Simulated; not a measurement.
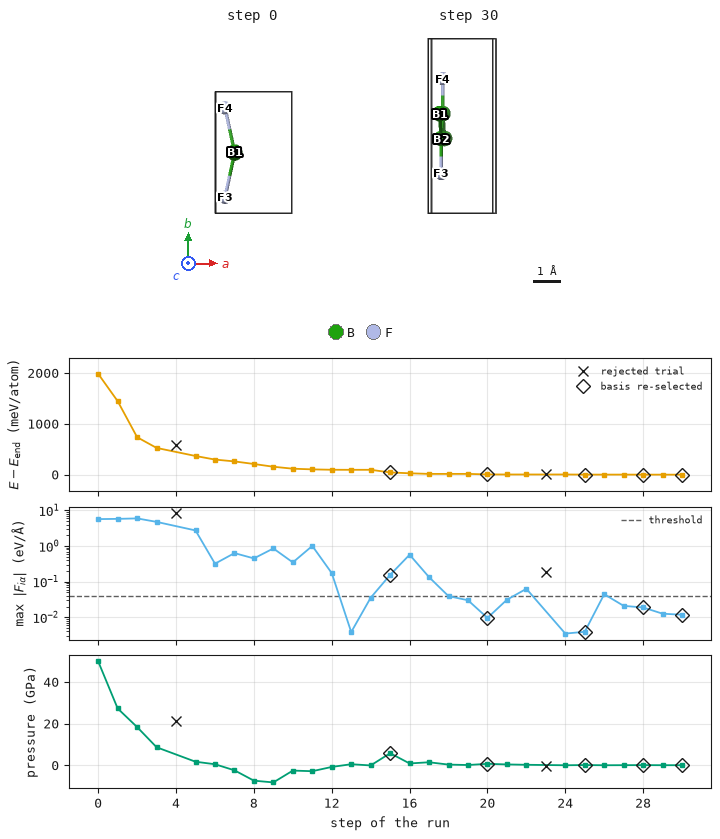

First and last geometry of a relaxation of solid BF (built on the random type) (coarse preliminary run), with the history of the run. A ball-and-stick model of the cell of the calculation, seen along the c axis.

Case: random cell with space group Pc (No. 7).

These are results of DFT PBE, scalar-relativistic, plane waves, PAW, not measurements.

Input
```yaml
crystal:
  lattice:
    - [3.1139327533, 0.0, 0.0]
    - [0.0, 4.5910425414, 0.0]
    - [-1.0684463476, 0.0, 2.5963913401]
  atoms:
    - { symbol: B, position: [0.25, 0.5040548479, 0.2459451521] }
    - { symbol: B, position: [0.25, 0.4959451521, 0.7459451521] }
    - { symbol: F, position: [0.125, 0.1329283541, 0.6610973806] }
    - { symbol: F, position: [0.125, 0.8670716459, 0.1610973806] }
basis:
  ecutwfc: 420
kpoints:
  mp_grid: { grid: [6, 4, 6] }
hamiltonian:
  xc: pbe
scf:
  occupations: { method: gaussian, width: 0.1 }
  lower_state_search: "off"
output:
  forces: true
  stress: true
  eigenvalues: true
relax:
  adjacent_minimum: "off"
  f_tol: 0.04
  max_steps: 70
  cell: { stress_tol: 0.4 }
```

Command:
```bash
dft run input.yaml --threads 1 --pin off --max-ram 2560MiB --backend cpu --events-out ev --progress --plain --runs-dir out
```

Question: Read the history and describe the run.

Answer: It converged. The energy falls by 1984 meV per atom in 23 accepted moves (30 points after the start). The largest force component goes from 5.7 to 0.012 eV/Å. Pressure: 49.86 GPa at the start and 0.07 GPa at the end. The line search rejected the trial steps at points 4, 23 of the run, counted from 0. The SCF was repeated 5 times at an unchanged geometry on a basis and grid sized afresh for the cell, which shifted the energy by 51.7 meV per atom at most. The largest moves relative to the cell, 0.65 Å, are those of F3 and F4. F4 goes along [1 −2 1]. By element the largest moves are F 0.65 Å, B 0.47 Å. The drawn cell changes as follows: a 3.114 → 2.802 Å (−10.0 %), b 4.591 → 6.588 Å (+43.5 %), c 2.808 → 2.982 Å (+6.2 %), β 112.4° → 122.2°; the volume changes by +25.5 %. Some distances before and after: B1–F4 1.707 → 1.319 Å, B1–B2 1.404 → 1.761 Å. Bond angles that change, for instance: B1–B2–B1 177.0° → 115.7°, B1–B2–F3 88.5° → 122.2°, B1–B2–F3 94.5° → 122.2°. The space group (tolerance 0.01 Å) goes from Pc (No. 7) to Cmme (No. 67). Cost: 2.3 min on 1 thread of Arm Neoverse V1 (shared host), peak memory 0.33 GiB.

Limits of the set-up: the k-point mesh may be coarse for a cell with partly filled bands.
